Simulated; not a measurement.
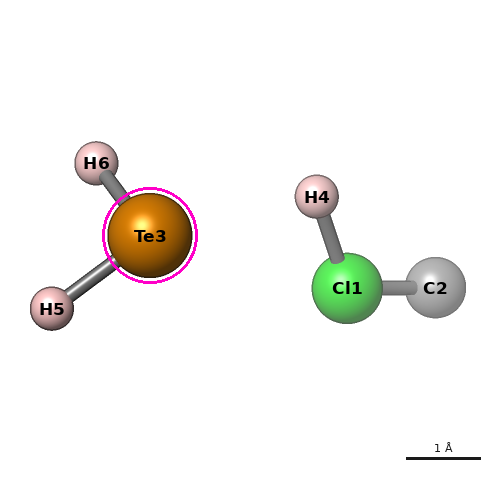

Orthographic view. Atoms fade into the background with distance from the viewer. The geometry was computed by an optimisation with PBE0-D4/def2-TZVP. No frequency run is at hand to confirm it as a minimum.

Question: Which atoms are bonded to the circled atom?

Answer: The circled atom is Te3; it is bonded to H5, H6.

Question: Which two atoms are farthest apart in space?

Answer: C2 and H5, 6.29 Å.

Question: Which atom is farthest from the viewer?

Answer: C2, 2.0 Å behind the mean position.

Question: Of Te3 and H6, which is nearer the viewer?

Answer: Te3; the bond to H6 points away from the viewer, so it looks shorter than its 1.66 Å.

Timing: the PBE0-D4/def2-TZVP run behind this (6 atoms in its input) took 2.5 min (wall time) on 2 threads of Arm Neoverse V2. The host was shared with other jobs. The program was a development build.
